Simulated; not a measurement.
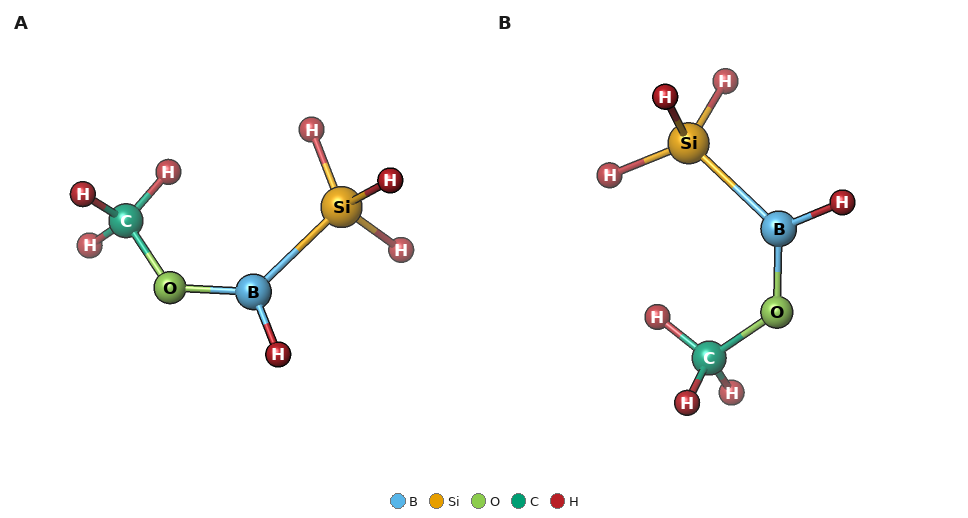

Atoms fade into the background with distance from the viewer. Computed geometry: PBE0-D4/def2-TZVP optimisation.

Can A be turned into B by a rotation alone?

Yes. They are the same structure, CH7BOSi, seen from two directions. With point group Cs it is achiral, so its mirror image would be the same too.

Cost: the PBE0-D4/def2-TZVP run behind this (11 atoms in its input) took 58 s of wall time on 4 threads (processor not recorded). The program was a development build.
